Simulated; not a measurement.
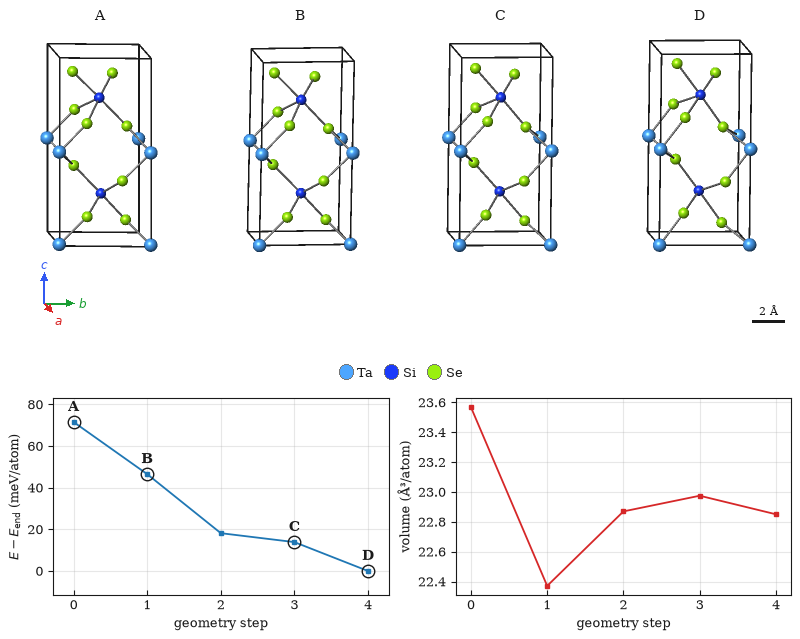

Frames of a relaxation of crystalline TaSiSe4 (a generated structure, set up in P1) (coarse preliminary run), marked on the history of the run. Style: ball-and-stick. Shown: the cell of the calculation, slightly off an axis.

All numbers below come from DFT PBE, scalar-relativistic, plane waves, PAW. (plane-wave cutoff 420 eV; k-point mesh 6 × 4 × 2; occupations gaussian; smearing width 0.2 eV; no spin polarisation; cell and atoms relaxed; force threshold 0.025 eV/Å; at most 60 steps)

Question: Describe the path.

Answer: The run was cut off at its time limit before the relaxation converged, so the last structure is only a point on the way. Over 4 geometry steps the energy falls by 71.5 meV per atom. Largest force component: 1.3 eV/Å at the start, 0.17 eV/Å at the end. Pressure: −2.35 GPa at the start and −0.87 GPa at the end. The atom that moves furthest relative to the cell is a Se atom (0.36 Å along [1 3 2]). Largest moves by element: Se 0.36 Å, Si 0.17 Å, Ta 0.11 Å. Cell: a 3.796 → 3.673 Å (−3.3 %), b 5.999 → 5.909 Å (−1.5 %), c 12.440 → 12.644 Å (+1.6 %), α 93.4° → 92.1°, β 90.0° → 89.8°, γ 89.4° → 89.9°. Volume −3.0 %. Near-neighbour distances that change, for instance: Se–Ta 2.784 → 2.575 Å, Se–Si 2.667 → 2.473 Å, Se–Ta 2.749 → 2.563 Å, Se–Si 2.314 → 2.499 Å. Among the angles between lasting bonds that change: Se–Si–Se 74.9° → 85.5°, Se–Si–Se 171.0° → 179.1°, Se–Si–Se 172.5° → 178.8°. The space group stays P1 (No. 1). From step 0 to 1: a Se atom moves most (0.19 Å), volume −5.1 %, energy −25.0 meV per atom. From step 1 to 3: a Si atom moves most (0.16 Å), volume +2.7 %, energy −32.6 meV per atom. From step 3 to 4: Se atoms move most (0.19 Å), volume −0.5 %, energy −13.9 meV per atom.

Cost: the PBE cell relaxation behind this (12 atoms in its input) was stopped at its time limit after 9.5 min of wall time on one thread of Intel Xeon at 2.7 GHz, with a peak memory of 0.87 GiB. Command: `dft run input.yaml --threads 1 --pin off --max-ram 2560MiB --backend cpu --events-out ev --progress --plain --runs-dir out`. The host was shared, so the time is rough. The program was a development build.
